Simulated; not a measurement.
**1T-BiSI bilayer (like faces together) in a perpendicular field**

What dipole does a perpendicular field induce in the 1T-BiSI bilayer (like faces together), and does the gap follow? A positive field points along +c.

Method: plane-wave DFT, PBEsol-D3(BJ), built-in PAW, in the first sound run; inputs show where later runs differ.

## (1) Set-up

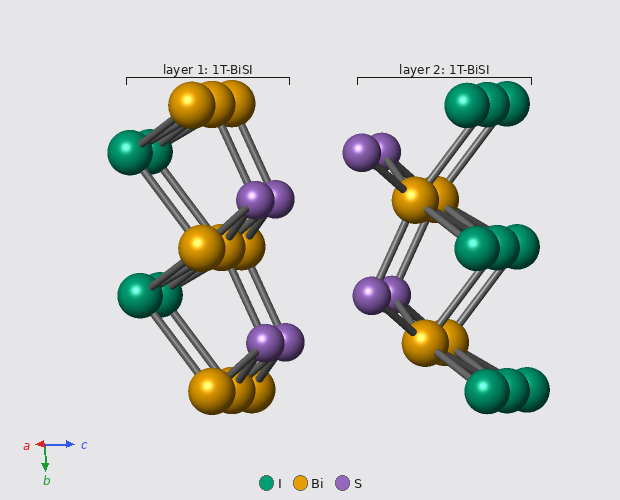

Start, viewed from the side, with the c axis across the page; iodine teal, bismuth orange, sulfur purple. 2×2×1 cells are drawn. Bonds to atoms that aren't drawn are left out. Some periodic images of atoms are drawn too.

The cell holds 6 atoms: 2 I, 2 Bi and 2 S. Cell: a = 4.237 Å, b = 4.237 Å, c = 48.843 Å, α = 90.0°, β = 90.0°, γ = 120.0°. Regions: layer 1: 1T-BiSI, 3 atoms (1 I, 1 Bi and 1 S); layer 2: 1T-BiSI, 3 atoms (1 I, 1 Bi and 1 S). Vacuum lies along c.

## (2) Relaxing the slab

The starting cell is a guess, so the in-plane lattice and the atoms are relaxed first, with the slab cut off from its images along the normal.

input.yaml reads:

```yaml
crystal:
  lattice:
    - [4.237, 0.0, 0.0]
    - [-2.1185, 3.6693496358, 0.0]
    - [0.0, 0.0, 48.8425760166]
  atoms:
    - { symbol: I, position: [0.6666666667, 0.3333333333, 0.4084551149] }
    - { symbol: Bi, position: [0.0, 0.0, 0.4463148122] }
    - { symbol: S, position: [0.3333333333, 0.6666666667, 0.4692890891] }
    - { symbol: I, position: [0.0, 0.0, 0.5915448851] }
    - { symbol: Bi, position: [0.3333333333, 0.6666666667, 0.5536851878] }
    - { symbol: S, position: [0.6666666667, 0.3333333333, 0.5307109109] }
  periodic: [true, true, false]
kpoints:
  mp_grid: { grid: [12, 12, 1] }
hamiltonian:
  xc: pbesol
  dispersion: d3bj
scf:
  occupations: { method: fermi_dirac, width: 0.05 }
  convergence: { dr2_threshold: 1.0e-09 }
relax:
  f_tol: 0.004
  max_steps: 90
  cell: {}
output:
  write_potential: true
  write_density: true
  volumetric_format: npy
```

Started as:

```console
$ dft run input.yaml --threads 4 --pin off --max-ram 6144MiB --backend cpu --events-out ev --progress --plain --runs-dir out
```

Numbers of over 12 decimals in the logs are rounded to 6 here.

The program printed:

```text
Warning: relax.cell: scf.convergence.dr2_threshold = 1e-9 eV is looser than the 1.67214206691e-10 eV advised for a relaxation that steers and ends on the stress (1e-10 eV for each atom of the cell: 6, times the square of relax.cell.stress_2d_tol = 0.05 N/m over 18.9 Å (the atoms' height at the walk's start and 5 Å past either face), 2.640e-2 GPa, over a crystal's default 0.05). What an SCF threshold leaves in a stress goes as its square root, and in the free energy as the threshold itself, and one threshold admits the most on a small cell: [figures from the program's tests cut] Set scf.convergence.dr2_threshold to 1.67214206691e-10 eV or tighter. [rest of the remark cut]
Engine: dft, x86_64-unknown-linux-gnu
Pseudopotentials: kind: paw
Pseudopotential: I, paw, valence charge 17, recommended cutoff 420 eV (normal), I.paw
Pseudopotential: Bi, paw, valence charge 15, recommended cutoff 420 eV (normal), Bi.paw
Pseudopotential: S, paw, valence charge 6, recommended cutoff 420 eV (normal), S.paw
Functional definition: PBEsol
  exchange = pbesol_x
  correlation = pbesol_c
Crystal: 6 atoms, lattice volume = 759.357 Å³
Basis set: ecut = 420 eV, 14821 PW (Γ), exchange–correlation on 60×60×720 points (8 copies of the dense FFT grid, shifted against one another)
Bands: 46, of which v1, the nominal top of the filled ones, is band 38 counted from 1 (37 counted from 0)
Symmetry: 6 space group operations
Space group: P3m1 (ITA 156), of the structure as read, at distance tolerance 9.1e-5 Å
k-points: 19 of 144 (time reversal used)
Non-local potential: I, projectors of the file, l = 0: 2, l = 1: 2, l = 2: 2, l = 3: 2
Non-local potential: Bi, projectors of the file, l = 0: 2, l = 1: 2, l = 2: 2, l = 3: 2
Non-local potential: S, projectors of the file, l = 0: 2, l = 1: 2, l = 2: 2
PAW form: soft (Blöchl's): semilocal exchange-correlation on the pseudo side does not see the compensation charge
PAW frozen core: I, regenerated for the run's functional, and the local potential with it (the file was generated under x = pbe(κ = 0.804, μ = 0.219515), c = pbe(β = 0.066725))
PAW frozen core: Bi, regenerated for the run's functional, and the local potential with it (the file was generated under x = pbe(κ = 0.804, μ = 0.219515), c = pbe(β = 0.066725))
PAW frozen core: S, regenerated for the run's functional, and the local potential with it (the file was generated under x = pbe(κ = 0.804, μ = 0.219515), c = pbe(β = 0.066725))
PAW one-centre angular grid: I, 590 points (default); XC on 64 Gauss nodes
PAW one-centre angular grid: Bi, 590 points (default); XC on 64 Gauss nodes
PAW one-centre angular grid: S, 110 points (default); XC on 64 Gauss nodes
Initial density: superposition of atomic densities (neutral atoms: chi_scale 0, normalization atom), corrected by the library's trained network
Initial wavefunctions: pseudopotential atomic-orbital guess
Functional: x = pbesol(κ = 0.804, μ = 0.123457), c = pbesol(β = 0.046)
SCF iter   1: F=—  HF=-41121.836953 eV  |F-HF|=—  |Δ(HF+E_count)|=         —  Δρ=1.77e-3  dr2=4.16e-2  ethr=1.77e-3  ⟨swp⟩=19.9  Hψ=6229  notcnv=0  defer=5
preconditioner: auto → Resta (q_TF=auto, 1.859 Å⁻¹)  ε∞=1.8  [insulator: Δε(μ)=1.158 eV  Ē_g=9.195 eV  σ=0.050 eV  W_gap=1.00  n_scr=94 (ndim 8)  ℏωp=8.1 eV  f_vac=0.737  D(μ)=0.00/eV (n_scr^D=0)  ε∞_Penn≈1.8  vacuum switching on, ρ_ref=6.1e-3 e/Å³]
SCF iter   2: F=—  HF=-41121.828983 eV  |F-HF|=—  |Δ(HF+E_count)|=   7.97e-3  Δρ=5.83e-4  dr2=6.60e-3  ethr=5.47e-5  ⟨swp⟩=3.1  Hψ=1883  notcnv=0  defer=38
SCF iter   3: F=—  HF=-41121.829986 eV  |F-HF|=—  |Δ(HF+E_count)|=   1.00e-3  Δρ=5.08e-4  dr2=1.30e-2  ethr=8.68e-6  ⟨swp⟩=3.1  Hψ=1538  notcnv=0  defer=38
SCF iter   4: F=—  HF=-41121.828752 eV  |F-HF|=—  |Δ(HF+E_count)|=   1.23e-3  Δρ=2.28e-4  dr2=4.86e-4  ethr=8.68e-6  ⟨swp⟩=2.4  Hψ=1100  notcnv=0  defer=38
SCF iter   5: F=—  HF=-41121.828941 eV  |F-HF|=—  |Δ(HF+E_count)|=   1.89e-4  Δρ=7.15e-5  dr2=6.26e-5  ethr=6.40e-7  ⟨swp⟩=2.9  Hψ=1481  notcnv=0  defer=38
SCF iter   6: F=—  HF=-41121.828945 eV  |F-HF|=—  |Δ(HF+E_count)|=   4.48e-6  Δρ=4.24e-5  dr2=1.18e-4  ethr=8.24e-8  ⟨swp⟩=2.9  Hψ=1483  notcnv=0  defer=38
SCF iter   7: F=—  HF=-41121.828938 eV  |F-HF|=—  |Δ(HF+E_count)|=   6.65e-6  Δρ=1.20e-5  dr2=6.29e-6  ethr=8.24e-8  ⟨swp⟩=2.5  Hψ=1073  notcnv=0  defer=38
SCF iter   8: F=—  HF=-41121.828647 eV  |F-HF|=—  |Δ(HF+E_count)|=   2.91e-4  Δρ=5.68e-6  dr2=3.54e-7  ethr=8.27e-9  ⟨swp⟩=2.3  Hψ=1242  notcnv=0  defer=38
SCF iter   9: F=—  HF=-41121.828648 eV  |F-HF|=—  |Δ(HF+E_count)|=   7.74e-7  Δρ=1.86e-6  dr2=3.49e-8  ethr=4.66e-10  ⟨swp⟩=3.2  Hψ=1767  notcnv=0  defer=38
SCF iter  10: F=—  HF=-41121.828648 eV  |F-HF|=—  |Δ(HF+E_count)|=   5.07e-8  Δρ=6.82e-7  dr2=4.49e-9  ethr=4.59e-11  ⟨swp⟩=2.8  Hψ=1631  notcnv=0  defer=38
SCF iter  11: F=—  HF=-41121.828648 eV  |F-HF|=—  |Δ(HF+E_count)|=   5.00e-9  Δρ=2.37e-7  dr2=1.15e-9  ethr=1.32e-12  ⟨swp⟩=12.8  Hψ=7188  notcnv=0
SCF iter  12: F=-41121.828648 eV  HF=-41121.828648 eV  |F-HF|=1.57e-9  |Δ(HF+E_count)|=  2.11e-10  Δρ=5.44e-8  dr2=3.07e-11  ethr=1.32e-12  ⟨swp⟩=10.1  Hψ=5560  notcnv=0
SCF 1 converged in 12 iterations: F = -41121.828648 eV  dr2 = 3.07e-11
  greatest PAW one-centre occupation: 0.999 electrons in one spin orbital (limit 2), on the I atom at site 0 (counted from 0), in its partial waves of l = 2
relax step   1: F+E_penalty+E_count = -41121.82864804 eV  Δ(F+E_penalty+E_count) = +0.000e0 eV  max|allowed force component| = 1.324e0 eV/Å  Δτ_max = 0.0000 Å  P = +1.920 N/m  Ω = 759.357 Å³  fix = [c, alpha, beta]  reactions: c +0.000 N/m  (12 SCF iters, accepted)
Crystal: 6 atoms, lattice volume = 755.221 Å³
Basis set: ecut = 420 eV, 14677 PW (Γ), exchange–correlation on 60×60×720 points (8 copies of the dense FFT grid, shifted against one another)
Initial density: handed on by an earlier stage of this run
Initial wavefunctions: those handed on with the density
iter 1 solved again at ethr=7.46e-4 eV; its pass at ethr=3.10e-3 eV (dr2=5.67e-1 eV) is discarded
SCF iter   1: F=—  HF=-41122.375168 eV  |F-HF|=—  |Δ(HF+E_count)|=         —  Δρ=3.55e-3  dr2=5.66e-1  ethr=7.46e-4  ⟨swp⟩=2.3  Hψ=5264  notcnv=0
preconditioner: auto → Resta (q_TF=auto, 1.861 Å⁻¹)  ε∞=1.8  [insulator: Δε(μ)=0.972 eV  Ē_g=8.901 eV  σ=0.050 eV  W_gap=1.00  n_scr=94 (ndim 8)  ℏωp=8.1 eV  f_vac=0.730  D(μ)=0.00/eV (n_scr^D=0)  ε∞_Penn≈1.8  vacuum switching on, ρ_ref=5.7e-3 e/Å³]
SCF iter   2: F=—  HF=-41122.470909 eV  |F-HF|=—  |Δ(HF+E_count)|=   9.57e-2  Δρ=4.98e-3  dr2=1.79e0  ethr=7.45e-4  ⟨swp⟩=5.9  Hψ=2062  notcnv=0  defer=12  recentre
[...]
SCF iter  12: F=—  HF=-41122.392453 eV  |F-HF|=—  |Δ(HF+E_count)|=   1.17e-9  Δρ=2.03e-7  dr2=2.49e-9  ethr=5.62e-12  ⟨swp⟩=3.0  Hψ=1335  notcnv=0  defer=19
SCF iter  13: F=-41122.392453 eV  HF=-41122.392453 eV  |F-HF|=3.27e-10  |Δ(HF+E_count)|=    0.00e0  Δρ=8.59e-8  dr2=2.13e-10  ethr=1.32e-12  ⟨swp⟩=9.7  Hψ=6235  notcnv=0
SCF 3 converged in 13 iterations: F = -41122.392453 eV  dr2 = 2.13e-10
relax step   3: F+E_penalty+E_count = -41122.39245329 eV  Δ(F+E_penalty+E_count) = -9.618e-2 eV  max|allowed force component| = 1.541e-1 eV/Å  Δτ_max = 0.1934 Å  P = -1.239 N/m  Ω = 726.669 Å³  energy of the carried Pulay correction = +1.220e-3 eV  fix = [c, alpha, beta]  reactions: c -0.000 N/m  (13 SCF iters, accepted)
[...]
relax step   4: F+E_penalty+E_count = -41122.41198193 eV  Δ(F+E_penalty+E_count) = -1.953e-2 eV  max|allowed force component| = 4.559e-2 eV/Å  Δτ_max = 0.0828 Å  P = -0.421 N/m  Ω = 713.156 Å³  energy of the carried Pulay correction = +1.740e-3 eV  fix = [c, alpha, beta]  reactions: c -0.000 N/m  (11 SCF iters, accepted)
[...]
relax step   5: F+E_penalty+E_count = -41122.41522827 eV  Δ(F+E_penalty+E_count) = -3.246e-3 eV  max|allowed force component| = 2.492e-2 eV/Å  Δτ_max = 0.0557 Å  P = +0.115 N/m  Ω = 703.282 Å³  energy of the carried Pulay correction = +2.126e-3 eV  fix = [c, alpha, beta]  reactions: c +0.000 N/m  (10 SCF iters, accepted)
[...]
relax step   6: F+E_penalty+E_count = -41122.41532311 eV  Δ(F+E_penalty+E_count) = -9.485e-5 eV  max|allowed force component| = 4.923e-3 eV/Å  Δτ_max = 0.0032 Å  P = +0.002 N/m  Ω = 704.513 Å³  energy of the carried Pulay correction = +2.078e-3 eV  fix = [c, alpha, beta]  reactions: c +0.000 N/m  (8 SCF iters, accepted)
[...]
relax step   7: F+E_penalty+E_count = -41122.41532539 eV  Δ(F+E_penalty+E_count) = -2.271e-6 eV  max|allowed force component| = 7.893e-5 eV/Å  Δτ_max = 0.0006 Å  P = +0.001 N/m  Ω = 704.533 Å³  energy of the carried Pulay correction = +2.077e-3 eV  fix = [c, alpha, beta]  reactions: c +0.000 N/m  (7 SCF iters, accepted)
Initial wavefunctions: pseudopotential atomic-orbital guess (no wavefunctions were taken with the density)
iter 1 solved again at ethr=2.89e-6 eV; its pass at ethr=3.10e-3 eV (dr2=2.19e-3 eV) is discarded
SCF iter   1: F=—  HF=-41122.413329 eV  |F-HF|=—  |Δ(HF+E_count)|=         —  Δρ=3.75e-5  dr2=1.87e-6  ethr=2.89e-6  ⟨swp⟩=5.1  Hψ=8948  notcnv=0
eigensolver tolerance schedule: the retry pair's looser diagonalisation over-reported the residual by 1170.70 of it (diagonalisation noise at an unbounded share of the residual, at the tolerance the schedule requests for it); recorded, not acted on — ethr = c·dr2/N_el stays at c = 1.0e-1
preconditioner: auto → Resta (q_TF=auto, 1.882 Å⁻¹)  ε∞=1.9  [insulator: Δε(μ)=1.257 eV  Ē_g=8.989 eV  σ=0.050 eV  W_gap=1.00  n_scr=82 (ndim 8)  ℏωp=8.4 eV  f_vac=0.727  D(μ)=0.00/eV (n_scr^D=0)  ε∞_Penn≈1.9  vacuum switching on, ρ_ref=5.9e-3 e/Å³]
SCF iter   2: F=—  HF=-41122.413369 eV  |F-HF|=—  |Δ(HF+E_count)|=   3.96e-5  Δρ=1.77e-5  dr2=4.22e-7  ethr=2.46e-9  ⟨swp⟩=5.5  Hψ=3191  notcnv=0
SCF iter   3: F=—  HF=-41122.413369 eV  |F-HF|=—  |Δ(HF+E_count)|=   4.46e-7  Δρ=5.52e-6  dr2=1.52e-6  ethr=5.55e-10  ⟨swp⟩=2.7  Hψ=1571  notcnv=0  recentre
SCF iter   4: F=—  HF=-41122.413369 eV  |F-HF|=—  |Δ(HF+E_count)|=   1.25e-7  Δρ=3.03e-6  dr2=1.30e-7  ethr=5.55e-10  ⟨swp⟩=3.1  Hψ=1340  notcnv=0
SCF iter   5: F=—  HF=-41122.413369 eV  |F-HF|=—  |Δ(HF+E_count)|=  6.26e-10  Δρ=7.90e-7  dr2=4.02e-9  ethr=1.71e-10  ⟨swp⟩=1.7  Hψ=1015  notcnv=0
SCF iter   6: F=—  HF=-41122.413369 eV  |F-HF|=—  |Δ(HF+E_count)|=   1.51e-9  Δρ=3.51e-7  dr2=8.44e-9  ethr=1.32e-12  ⟨swp⟩=19.3  Hψ=8073  notcnv=0
SCF iter   7: F=-41122.413369 eV  HF=-41122.413369 eV  |F-HF|=7.28e-12  |Δ(HF+E_count)|=  9.31e-10  Δρ=1.42e-7  dr2=3.66e-10  ethr=1.32e-12  ⟨swp⟩=8.8  Hψ=5567  notcnv=0
SCF 8 converged in 7 iterations: F = -41122.413369 eV  dr2 = 3.66e-10
relax step   8: F+E_penalty+E_count = -41122.41336910 eV  Δ(F+E_penalty+E_count) = +1.956e-3 eV  max|allowed force component| = 3.028e-4 eV/Å  Δτ_max = 0.0000 Å  P = -0.002 N/m  Ω = 704.533 Å³  fix = [c, alpha, beta]  reactions: c -0.000 N/m  stress off target by 2.41e-3 N/m on what of the cell is left free  SCF on the basis re-selected at this cell (its energy is not comparable with the rows above)  (7 SCF iters)
basis re-selected at this cell: Δ(F+E_penalty+E_count) = +1.956e-3 eV, ΔP = -0.003 N/m vs the last step (what re-selecting the basis moved, of the pressure what is left beyond the Pulay correction that the steps carried, after the strain that the cell walked since its last selection, with what the two solves' SCF thresholds leave and, on support functions, any second-order correction that the steps lacked; it is no m [...]
SCF converged after 7 iterations
Free energy (F): -41122.413369 eV
Harris-Foulkes:  -41122.413369 eV  (|F-HF|=7.28e-12)
Internal energy: -41122.413369 eV  (E = F + TS)
E sigma→0 (E₀):  -41122.413369 eV
Entropy (-TS):   -0.000000 eV (-0.000 meV/atom)
Fermi energy:    -4.778672 eV
--- Per-component energies (eV) ---
  E_band       = -1958.519037
  E_kinetic    = 1193.829106
  E_local      = -299940.521322  (includes V_loc(G=0)·N_el)
  E_nonlocal   = 1008.193346
  E_hartree    = 148958.386566
  E_xc         = -748.224647
  E_vxc        = -720.756537  (∫ρ·V_xc dr)
  E_paw        = -31658.398634  (= ΣΔE_a)
  E_vpaw       = -1416.034976  (= ΣTr[D̂ρ^β])
  E_aug_tail   = -0.000891  (compensation charges beyond the density's cutoff)
  E_ewald      = 140064.907051
  E_disp       = -1.711633  (pairwise vdW)
  E_core_change = 1.127687  (= ΣΔE_core)
  E_smearing   = -0.000000  (= −TS)
  E_closure    = -0.000000  (closes the sum)
  Σ components = -41122.413369   (vs F -41122.413369, Δ=0.00e0)
--- Forces (eV/Å), atoms counted from 1 ---
  atom   1  I      0.00000000    -0.00000000    -0.00002358
  atom   2  Bi     0.00000000    -0.00000000    -0.00023180
  atom   3  S      0.00000000     0.00000000     0.00026333
  atom   4  I      0.00000000    -0.00000000     0.00010452
  atom   5  Bi     0.00000000    -0.00000000     0.00019033
  atom   6  S     -0.00000000     0.00000000    -0.00030286
  max |Σ_I F_I| component: 5.75e-8 eV/Å
--- 2D stress c σ (N/m, compression-positive) ---
       -0.002414       0.000000      -0.000000
       -0.000000      -0.002414      -0.000000
       -0.000000      -0.000000      -0.000000
  P = ½ c Tr σ = -0.0024 N/m
--- Band table (eV; the first three rows and the last of 19) ---
  k-point 0: bands = [... 34 lower, -6.3299, -6.2515, -6.2515, -5.4136, -4.1569, -3.8916, -3.2507, -3.2507, ... 4 higher]
  k-point 1: bands = [... 34 lower, -6.4589, -6.3609, -6.2747, -5.5541, -3.8991, -3.7311, -3.1407, -3.1396, ... 4 higher]
  k-point 2: bands = [... 34 lower, -6.4564, -6.3437, -6.1356, -5.8702, -3.8224, -3.5260, -2.8702, -2.7569, ... 4 higher]
  k-point 18: bands = [... 34 lower, -7.3316, -6.9687, -6.4300, -6.1691, -2.7188, -2.4718, -2.3832, -1.8997, ... 4 higher]
  the weakly bound empty levels are not read free of the cell's end (no_gap_told)
--- Relaxed structure (7 steps of the walk, 7 accepted, 1 SCFs on fresh bases) ---
  F+E_penalty+E_count = -41122.41336910 eV   max|allowed force component| = 3.028e-4 eV/Å   (the final SCF, on the basis selected at the relaxed cell)
  cell:  # Å, volume = 704.5333 Å³
    - [4.081184, 0, 0]
    - [-2.040592, 3.534409, 0]
    - [0, 0, 48.8425760166]
  atoms:
    - { symbol: I, position: [0.666667, 0.333333, 0.403585] }
    - { symbol: Bi, position: [3.821017901881304e-19, 7.642035803762578e-19, 0.447866] }
    - { symbol: S, position: [0.333333, 0.666667, 0.475562] }
    - { symbol: I, position: [1.1651974069986702e-18, 2.3303948139973415e-18, 0.596276] }
    - { symbol: Bi, position: [0.333333, 0.666667, 0.552093] }
    - { symbol: S, position: [0.666667, 0.333333, 0.524619] }
```

The job ended after 76 s (4 threads of Intel Xeon 6975P-C (Granite Rapids), shared host; peak memory 1.5 GiB).

Relaxation path:

```tsv
step	energy less that of the first step (eV)	largest force component (eV/Å)	volume (Å³)
1	0.0000	1.3245	759.36
2	-0.4676	0.2166	755.22
3	-0.5638	0.1541	726.67
4	-0.5833	0.0456	713.16
5	-0.5866	0.0249	703.28
6	-0.5867	0.0049	704.51
7	-0.5867	0.0001	704.53
8*	-0.5847	0.0003	704.53
```

Relaxation steps marked * repeat the geometry before them on a plane-wave basis chosen anew for their cell, so energy and pressure can jump there.

The run keeps the 6 symmetry operations that it works with, so distortions that break them were not tested.

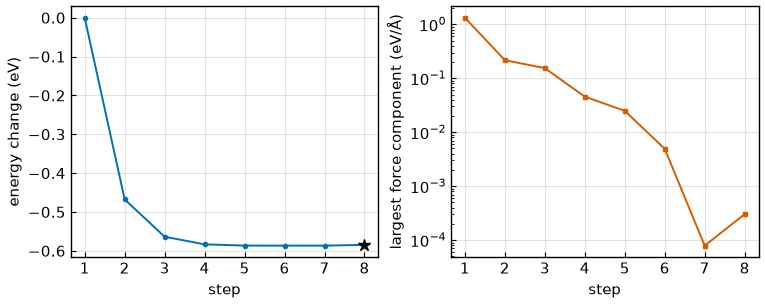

Energy and largest force along the relaxation. Stars mark steps on a basis chosen anew.

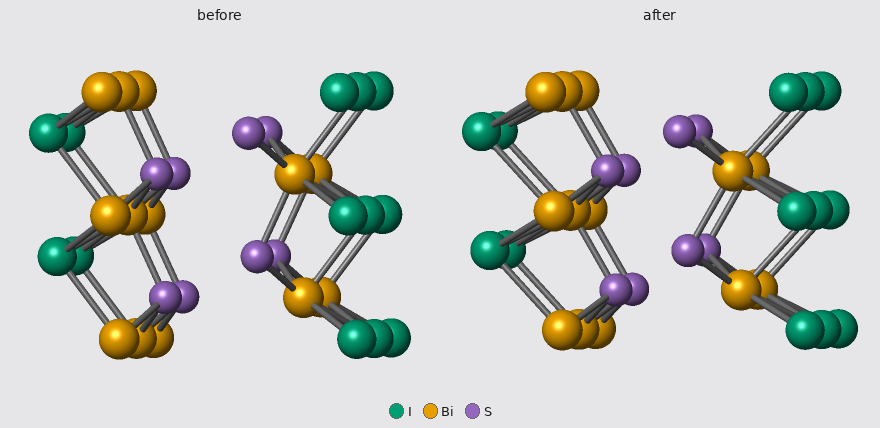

Before and after, at one scale. Bonds to atoms that aren't drawn are left out.

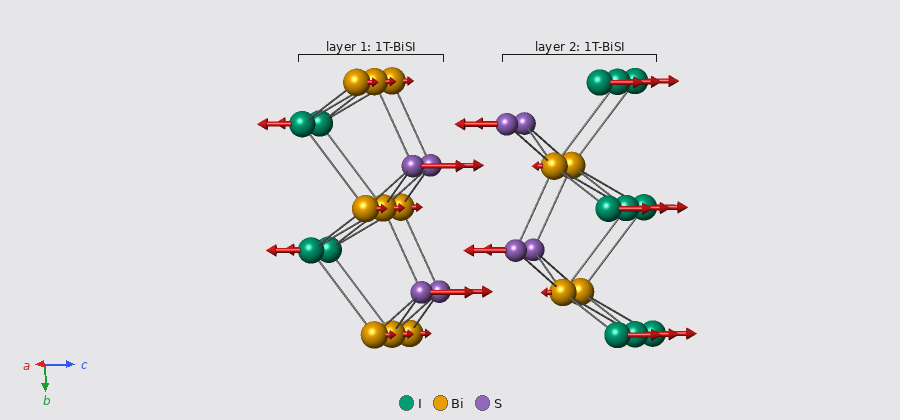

Displacements in the relaxation, exaggerated, measured against the changing cell; the longest in the cell stands for 0.31 Å. Bonds to atoms that aren't drawn are left out. 2×2×1 cells are drawn. Some periodic images of atoms are drawn too.

```tsv
cell as run	before	after	change
a (Å)	4.237	4.081	-3.7 %
b (Å)	4.237	4.081	-3.7 %
```

The atoms that moved most (Å, along periodic axes as changes of fractional coordinates times the final cell, across vacuum about the mean position):

```tsv
atom	dx	dy	dz	length
S3	0.000	0.000	0.306	0.306
S6	0.000	0.000	-0.298	0.298
I1	0.000	0.000	-0.238	0.238
I4	0.000	0.000	0.231	0.231
Bi5	0.000	0.000	-0.078	0.078
Bi2	0.000	0.000	0.076	0.076
```

Final coordinates:

```xyz
6
Lattice="4.0812 0.0000 0.0000 -2.0406 3.5344 0.0000 0.0000 0.0000 48.8426" Properties=species:S:1:pos:R:3
I     2.0406    1.1781   19.7121
Bi    0.0000    0.0000   21.8749
S     0.0000    2.3563   23.2277
I     0.0000    0.0000   29.1236
Bi    0.0000    2.3563   26.9656
S     2.0406    1.1781   25.6237
```

The lattice constant a goes from 4.237 to 4.081 Å.

(Part 1 of 4 ends here.)

[Logs are printed without paths, hosts, clocks, repeated set-up lines and the standing remarks that a program may print on its own settings, such as how far it seeks lower states.]

[Hosts, paths, dates, database ids (printed as entryN), source tags and the programs' standing remarks are cut or masked in the printed files.]

[Maps of the electrostatic potential energy from the program leave out the sawtooth potential of an applied field or a dipole correction, so their vacuum need not be flat; planar profiles and work functions include it.]
